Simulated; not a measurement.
How methods differ on [SF3]+ (SMILES F[S+](F)F)

[SF3]+ has 4 atoms, charge +1, and is taken as a singlet. As SMILES, `F[S+](F)F`. The coordinates come from a PBE0-D4/def2-TZVP relaxation.

| atom | x (Å) | y (Å) | z (Å) |
| --- | --- | --- | --- |
| F | 0.6230 | 0.1910 | 1.1678 |
| S | 0.4328 | -0.0586 | -0.3017 |
| F | -0.5454 | -1.1975 | -0.2386 |
| F | -0.5104 | 1.0650 | -0.6274 |

Quantity: the vertical ionisation energy (to the doublet dication), in eV. The values are calculated.

| level | kind | program | value (eV) | CPU time (all runs) |
| --- | --- | --- | --- | --- |
| HF/6-311+G** | Hartree–Fock | unnamed code | 22.31 | 2.6 s |
| revPBE/6-311+G** | GGA | unnamed code | 21.83 | 4.3 s |
| B3LYP/6-311+G** | global hybrid | unnamed code | 22.42 | 5.2 s |
| BHLYP/6-311+G** | global hybrid | unnamed code | 22.74 | 5.3 s |
| PBE0/6-311+G** | global hybrid | unnamed code | 22.39 | 5.2 s |
| wB97M-V/6-311+G** | range-separated hybrid | unnamed code | 22.48 | 35 s |
| PBE-QIDH/6-311+G** | double hybrid | unnamed code | 22.60 | 7.5 s |
| CCSD/6-311+G** | coupled cluster or CI | unnamed code | 22.40 | 29 s |

The values span 21.83 to 22.74 eV. Times are those of the runs behind each value, whatever else they computed, on shared processors: orders of magnitude only.

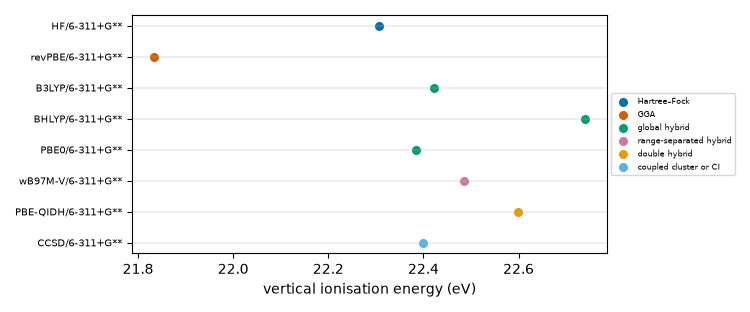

The values of the table, level by level.
